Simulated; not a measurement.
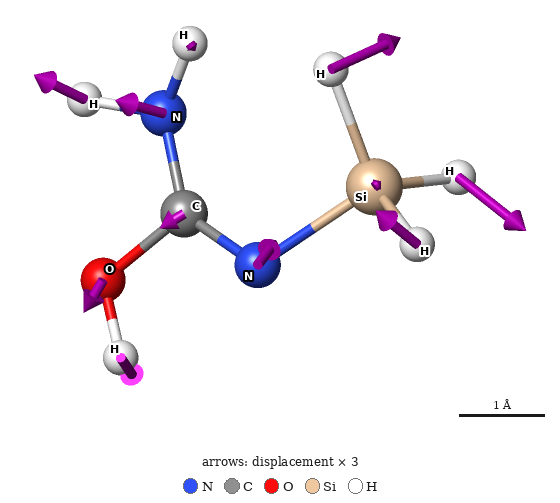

A relaxation of CH6N2OSi (coarse preliminary run). The starting structure is drawn; purple arrows show the displacements, magnified 3 times. The two geometries are superimposed by the best rigid fit.

Style: ball-and-stick. Shown at a tilt.

The start comes from a force field.

Method: RKS PBE-D4/def2-SVP. (force threshold 0.03 eV/Å; at most 200 steps)

Describe the change and its energy.

Answer. Over 10 geometry steps the energy falls by 16.7 kcal/mol. Largest force component: 5.5 eV/Å at the start, 0.024 eV/Å at the end. An H atom moves most after the best rigid fit: 0.40 Å. By element the largest moves are H 0.40 Å, N 0.25 Å, O 0.16 Å, C 0.11 Å, Si 0.04 Å. Among the contacts that change: C–N 1.287 → 1.369 Å, H–N 1.077 → 1.019 Å, H–Si 1.463 → 1.509 Å, C–O 1.316 → 1.360 Å. Bond angles that change, for instance: C–N–Si 117.3° → 130.0°, N–C–N 138.5° → 128.8°, H–N–H 109.4° → 118.1°. Among other motions, groups turn about N–Si by about 25°.

Timing: the run behind this (11 atoms in its input) took 14 s of wall time on 4 threads of Arm Neoverse V1. Command: `dft run in.yaml --threads 4 --pin off --events-out ev --progress --plain --max-ram 10444MiB`. The host was shared, and the program was a development build.
